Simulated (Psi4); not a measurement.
# Run report: SiH₂SCl, energy and gradient calculation

SiH₂SCl, multiplicity 2, computed with r2SCAN/def2-SVP, UKS (Psi4 1.11).

The run did not end well. The geometry comes from this level: PBE0-D4/def2-TZVP.

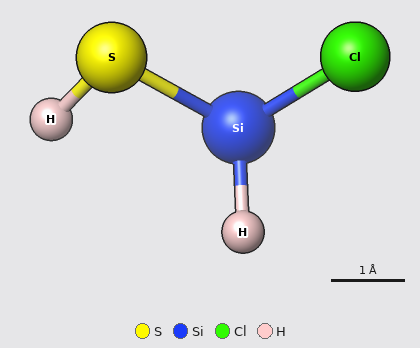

**Figure 1.** The structure as given in the input (ball-and-stick view, seen at a tilt). Bond lengths as drawn: Cl–Si 2.05 Å, H–S 1.35 Å, H–Si 1.49 Å and S–Si 2.13 Å.

### Input (job.py)
```python
import psi4

psi4.set_memory(1600000000)
psi4.set_num_threads(1)
psi4.set_output_file('psi4.out', False)

mol = psi4.geometry("""
0 2
S     -1.489500     0.144700    -0.110400
Si     0.633500     0.085900    -0.296400
Cl     1.324100     1.826800     0.545500
H     -1.633000    -1.077000    -0.655900
H      1.214800    -1.053900     0.475800
symmetry c1
""")

psi4.set_options({
    'basis': 'def2-SVP',
    'reference': 'uks',
    'scf_type': 'df',
    'soscf': True,
})

energy_value, wavefunction = psi4.gradient("r2scan", molecule=mol, return_wfn=True)
print('gradient / Eh bohr^-1')
print(energy_value.np.round(6))
print(f'energy = {wavefunction.energy():.10f} Eh')
```

Run on 1 thread of Intel Xeon (Granite Rapids), 16 GiB of memory available, shared host.

Command:
```bash
python job.py
```

### Output
```
Psi4 1.11 release

gradient() will perform analytic gradient computation.

   => Loading Basis Set <=

    Name: DEF2-SVP
    Role: ORBITAL
    Keyword: BASIS

         ---------------------------------------------------------
                                   SCF
                              UKS Reference
                        1 Threads,   1525 MiB Core
         ---------------------------------------------------------

  ==> Geometry <==

    Molecular point group: c1
    Full point group: C1

    Geometry (in Angstrom), charge = 0, multiplicity = 2:

       Center              X                  Y                   Z               Mass
    ------------   -----------------  -----------------  -----------------  -----------------
         S           -1.654373529565    -0.564684290090    -0.183356430274    31.972071174400
         SI           0.468626470435    -0.623484290090    -0.369356430274    27.976926534650
         CL           1.159226470435     1.117415709910     0.472543569726    34.968852682000
         H           -1.797873529565    -1.786384290090    -0.728856430274     1.007825032230
         H            1.049926470435    -1.763284290090     0.402843569726     1.007825032230

  Running in c1 symmetry.

  Rotational constants: A =      0.46648  B =      0.08656  C =      0.07391 [cm^-1]
  Rotational constants: A =  13984.64416  B =   2594.94101  C =   2215.69960 [MHz]
  Nuclear repulsion =  182.303621320240268

  Charge       = 0
  Multiplicity = 2
  Electrons    = 49
  Nalpha       = 25
  Nbeta        = 24

  ==> Algorithm <==

  SCF Algorithm Type is DF.
  DIIS enabled.
  MOM disabled.
  Fractional occupation disabled.
  Guess Type is SAD.
  Energy threshold   = 1.00e-08
  Density threshold  = 1.00e-08
  Integral threshold = 1.00e-12

  ==> Primary Basis <==

  Basis Set: DEF2-SVP
    Blend: DEF2-SVP
    Number of shells: 30
    Number of basis functions: 64
    Number of Cartesian functions: 67
    Spherical Harmonics?: true
    Max angular momentum: 2

  ==> DFT Potential <==

   => LibXC <=

    Version 7.1.2

   => Composite Functional: R2SCAN <=

    r2SCAN Meta-GGA XC Functional  (0.1021/acs.jpclett.0c02405)

    Deriv               =              1
    GGA                 =           TRUE
    Meta                =           TRUE

    Exchange Hybrid     =          FALSE
    MP2 Hybrid          =          FALSE

   => Exchange Functionals <=

    1.0000   XC_MGGA_X_R2SCAN

   => Correlation Functionals <=

    1.0000   XC_MGGA_C_R2SCAN

   => LibXC Density Thresholds  <==

    XC_MGGA_C_R2SCAN:  1.00E-15
    XC_MGGA_X_R2SCAN:  1.00E-11

   => Molecular Quadrature <=

    Radial Scheme          =       TREUTLER
    Pruning Scheme         =           NONE
    Nuclear Scheme         =       TREUTLER

    Blocking Scheme        =         OCTREE
    BS radius alpha        =              1
    Pruning alpha          =              1
    Radial Points          =             75
    Spherical Points       =            302
    Total Points           =         106887
    Total Blocks           =            849
    Max Points             =            256
    Max Functions          =             62
    Weights Tolerance      =       1.00E-15

   => Loading Basis Set <=

    Name: (DEF2-SVP AUX)
    Role: JKFIT
    Keyword: DF_BASIS_SCF

  ==> Integral Setup <==

  DFHelper Memory: AOs need 0.015 GiB; user supplied 0.736 GiB.
  SCF_SUBTYPE=INCORE selected. In-core MEM_DF algorithm will be used.
  Using in-core AOs.

  ==> MemDFJK: Density-Fitted J/K Matrices <==

    J tasked:                   Yes
    K tasked:                    No
    wK tasked:                   No
    Memory [MiB]:               753
    Algorithm:                 Core
    Schwarz Cutoff:           1E-12
    Mask sparsity (%):       2.6367
    Fitting Condition:        1E-10

   => Auxiliary Basis Set <=

  Basis Set: (DEF2-SVP AUX)
    Blend: DEF2-UNIVERSAL-JKFIT
    Number of shells: 126
    Number of basis functions: 420
    Number of Cartesian functions: 505
    Spherical Harmonics?: true
    Max angular momentum: 4

  Cached 100.0% of DFT collocation blocks in 0.382 [GiB].

  Minimum eigenvalue in the overlap matrix is 1.4519223350E-02.
  Reciprocal condition number of the overlap matrix is 3.7496568172E-03.
    Using symmetric orthogonalization.

  ==> Pre-Iterations <==

  SCF Guess: Superposition of Atomic Densities via on-the-fly atomic UHF (no occupation information).

   -------------------------
    Irrep   Nso     Nmo
   -------------------------
     A         64      64
   -------------------------
    Total      64      64
   -------------------------

  ==> Iterations <==

                           Total Energy        Delta E     RMS |[F,P]|

   @DF-UKS iter SAD: -1148.53972982685741   -1.14854e+03   0.00000e+00
   @DF-UKS iter   1: -1148.62528597323603   -8.55561e-02   4.46853e-03 ADIIS/DIIS
   @DF-UKS iter   2: -1148.64060174778524   -1.53158e-02   3.61922e-03 ADIIS/DIIS
```

### Standard output
```
Traceback (most recent call last):
  [frames left out]
RuntimeError:
Fatal Error: Vx: UKS does not support rotated V builds for MGGA's
```

### What the run reported

- outcome: ended with an error
- wall time: 3.3 s
- peak memory: 0.61 GiB

### Diagnosis

The run ended with an error: “Fatal Error: Vx: UKS does not support rotated V builds for MGGA's”
